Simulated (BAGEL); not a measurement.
# CH4BFO (SMILES CB(O)F): HF/6-311+G(d,p) (density fitting with qzvpp-jkfit)

What is the vertical electron affinity of CH4BFO at HF/6-311+G** (density fitting with qzvpp-jkfit)? 

Program for the calculation: BAGEL 1.2.2.

### Step 1. Starting point

CH4BFO has 8 atoms, charge 0, and is taken as a singlet. As SMILES, `CB(O)F`. The coordinates come from a PBE0-D4/def2-TZVP relaxation. This is one conformer, not always the lowest.

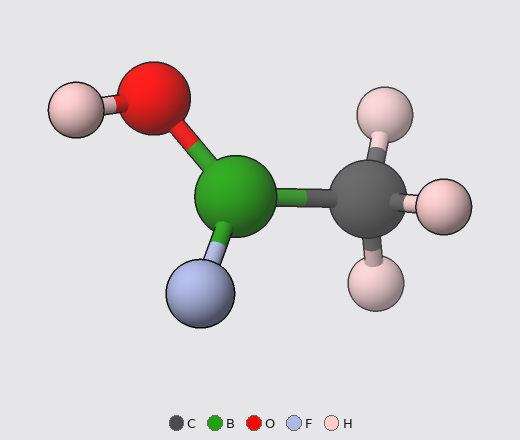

Viewed from a chosen angle; carbon dark grey, boron green, oxygen red, fluorine light blue, hydrogen pink.

### Step 2. A single-point energy at HF/6-311+G(d,p) (density fitting with qzvpp-jkfit)

File input.json:

```json
{ "bagel": [

{
  "title": "molecule",
  "basis": "6-311+gss.json",
  "df_basis": "qzvpp-jkfit",
  "angstrom": true,
  "geometry": [
    { "atom": "C", "xyz": [   -0.375600,    0.897500,   -0.278300 ] },
    { "atom": "B", "xyz": [    0.324600,   -0.465700,    0.003700 ] },
    { "atom": "O", "xyz": [   -0.051000,   -1.270300,    1.024700 ] },
    { "atom": "F", "xyz": [    1.335700,   -0.873300,   -0.779900 ] },
    { "atom": "H", "xyz": [   -0.786300,    0.909700,   -1.292400 ] },
    { "atom": "H", "xyz": [   -1.178800,    1.109000,    0.426900 ] },
    { "atom": "H", "xyz": [    0.352700,    1.713000,   -0.235500 ] },
    { "atom": "H", "xyz": [    0.471000,   -2.077000,    1.075000 ] }
  ]
},
{
  "title": "hf"
},
{
  "title": "print",
  "file": "orbitals.molden",
  "orbitals": true
}

]}
```

The basis set 6-311+G** is read from a file made from the Basis Set Exchange's data (not shown).

Command:

```console
$ BAGEL_NUM_THREADS=1 BAGEL input.json > input.out
```

The program printed:

```text
* using 1 threads per process

  ===============================================================
  ===============================================================

  *** Geometry ***

  { "atom" : "C", "xyz" : [     -0.709781,      1.696029,     -0.525911 ] },
  { "atom" : "B", "xyz" : [      0.613405,     -0.880045,      0.006992 ] },
  { "atom" : "O", "xyz" : [     -0.096376,     -2.400519,      1.936402 ] },
  { "atom" : "F", "xyz" : [      2.524107,     -1.650298,     -1.473797 ] },
  { "atom" : "H", "xyz" : [     -1.485892,      1.719084,     -2.442282 ] },
  { "atom" : "H", "xyz" : [     -2.227609,      2.095706,      0.806724 ] },
  { "atom" : "H", "xyz" : [      0.666506,      3.237101,     -0.445031 ] },
  { "atom" : "H", "xyz" : [      0.890061,     -3.924961,      2.031456 ] },

  Number of auxiliary basis functions:      376

  Since a DF basis is specified, we compute 2- and 3-index integrals:
    o Being stored without compression. Storage requirement is 0.038 GB

  Number of basis functions:      112
  Number of electrons      :       32

    * METHOD: MOLECULE                             0.20

  *** RHF ***

  === Nuclear Repulsion ===
   112.6660374654

      * DIIS with orbital gradients will be used.

  === RHF iteration (6-311+gss.json) ===
      0       -239.03737780          0.03125680           0.05
      1       -239.28014184          0.01929095           0.05
      2       -239.38613766          0.00194670           0.06
      3       -239.38793794          0.00075572           0.05
      4       -239.38817415          0.00009841           0.05
      5       -239.38818194          0.00003019           0.05
      6       -239.38818231          0.00001609           0.05
      7       -239.38818242          0.00000220           0.06
      8       -239.38818242          0.00000097           0.06
      9       -239.38818242          0.00000030           0.05
     10       -239.38818242          0.00000011           0.05
     11       -239.38818242          0.00000004           0.05
     12       -239.38818242          0.00000001           0.05
     13       -239.38818242          0.00000001           0.06
    * SCF iteration converged.

    * Permanent dipole moment:
           (    0.004496,     0.112808,    -0.090830) a.u.

    * METHOD: HF                                   0.94

    * METHOD: PRINT                                0.03

  ===============================================================
```

Run time: 1.3 s. Hardware: 1 thread of Arm Neoverse V1, shared host; peak memory 0.12 GiB.

### Step 3. The doublet anion at the same level

Changes to input.json since step 2:

```diff
@@ -19,3 +19,5 @@
 {
-  "title": "hf"
+  "title": "uhf",
+  "charge": -1,
+  "nopen": 1
 },
```

The basis set 6-311+G** is read from a file made from the Basis Set Exchange's data (not shown).

Command:

```console
$ BAGEL_NUM_THREADS=1 BAGEL input.json > input.out
```

The program printed:

```text
* using 1 threads per process

  ===============================================================
  ===============================================================

  *** Geometry ***

  { "atom" : "C", "xyz" : [     -0.709781,      1.696029,     -0.525911 ] },
  { "atom" : "B", "xyz" : [      0.613405,     -0.880045,      0.006992 ] },
  { "atom" : "O", "xyz" : [     -0.096376,     -2.400519,      1.936402 ] },
  { "atom" : "F", "xyz" : [      2.524107,     -1.650298,     -1.473797 ] },
  { "atom" : "H", "xyz" : [     -1.485892,      1.719084,     -2.442282 ] },
  { "atom" : "H", "xyz" : [     -2.227609,      2.095706,      0.806724 ] },
  { "atom" : "H", "xyz" : [      0.666506,      3.237101,     -0.445031 ] },
  { "atom" : "H", "xyz" : [      0.890061,     -3.924961,      2.031456 ] },

  Number of auxiliary basis functions:      376

  Since a DF basis is specified, we compute 2- and 3-index integrals:
    o Being stored without compression. Storage requirement is 0.038 GB

  Number of basis functions:      112
  Number of electrons      :       32

    * METHOD: MOLECULE                             0.18

  *** Open-shell HF ***

  === Nuclear Repulsion ===
   112.6660374654

      * DIIS with orbital gradients will be used.

  === UHF iteration (6-311+gss.json) ===
      0       -238.84682757          0.06557706           0.10
      1       -239.17529801          0.04538308           0.11
      2       -239.28040566          0.02719649           0.11
      3       -239.33773306          0.00191384           0.11
      4       -239.33920174          0.00084231           0.11
      5       -239.33958486          0.00018750           0.11
      6       -239.33964622          0.00009310           0.11
      7       -239.33966357          0.00005733           0.11
      8       -239.33968202          0.00004085           0.11
      9       -239.33968943          0.00003617           0.11
     10       -239.33970312          0.00002560           0.11
     11       -239.33971006          0.00001336           0.11
     12       -239.33971143          0.00000680           0.11
     13       -239.33971161          0.00000379           0.11
     14       -239.33971168          0.00000256           0.10
     15       -239.33971169          0.00000139           0.10
     16       -239.33971170          0.00000095           0.11
     17       -239.33971171          0.00000070           0.11
     18       -239.33971171          0.00000047           0.11
     19       -239.33971172          0.00000034           0.11
     20       -239.33971172          0.00000020           0.11
     21       -239.33971172          0.00000011           0.11
     22       -239.33971172          0.00000007           0.11
     23       -239.33971172          0.00000004           0.10
     24       -239.33971172          0.00000002           0.11
     25       -239.33971172          0.00000001           0.11
     26       -239.33971172          0.00000001           0.11
    * SCF iteration converged.

    * S^2 (UHF) is 0.7504

    * Permanent dipole moment:
           (   -0.507847,     0.565693,     0.115669) a.u.

    * METHOD: UHF                                  3.11

    * METHOD: PRINT                                0.03

  ===============================================================
```

Run time: 3.6 s. Hardware: 1 thread of Arm Neoverse V1, shared host; peak memory 0.12 GiB.

### Step 4. What came out

At HF/6-311+G** (density fitting with qzvpp-jkfit):

| quantity | value |
| --- | --- |
| singlet CH4BFO: total energy | -239.38818 Eh |
| singlet CH4BFO: dipole moment | 0.37 D |
| singlet CH4BFO: HOMO energy | -13.84 eV |
| singlet CH4BFO: LUMO energy | 1.33 eV |
| singlet CH4BFO: HOMO–LUMO gap | 15.17 eV |
| doublet anion: total energy | -239.33971 Eh |
| doublet anion: ⟨S²⟩ | 0.750 |
| vertical electron affinity (to the doublet anion) | -1.319 eV |

**Reading.** The anion lies 1.32 eV (30 kcal/mol) above the neutral: the electron isn't bound at this level, and such a value depends on the basis. Hartree–Fock misses the correlation that binds many anions.
